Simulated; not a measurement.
# Electron bands of 1T-CaCl₂ 4 layers

1T-CaCl₂ 4 layers, with a = 4.077 Å in the plane. The plot shows bands computed with PBE (a plane-wave cutoff of 420 eV and 12 × 12 × 1 k-points). Zero is the top of the valence band.

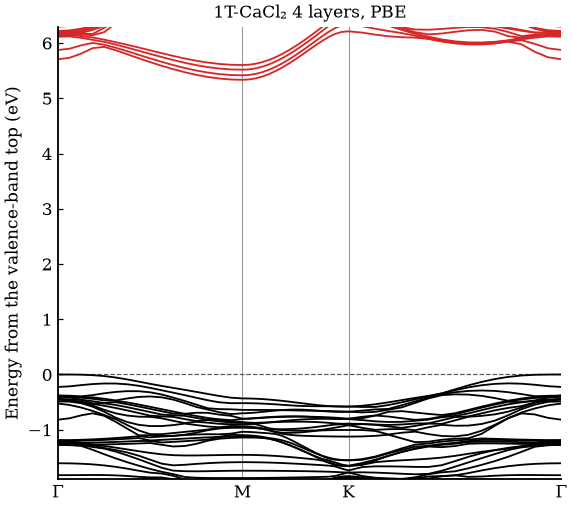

## Questions

1. Where on the path does the valence band peak?
2. Where does the lowest empty state lie?
3. Is the gap on this path direct, and how large is it?

## Answers

1. At Γ.
2. At M.
3. Indirect, 5.33 eV; the smallest vertical gap is 5.71 eV.

Gaps from PBE tend to fall short of measured ones, often by a third or more.

Cost of the run (SCF, bands and DOS, PBE-D3(BJ), CaCl2, 12 atoms, k-mesh 12×12×1, cutoff 420 eV): 44 s of wall time on 4 threads of Arm Neoverse V2, shared host.
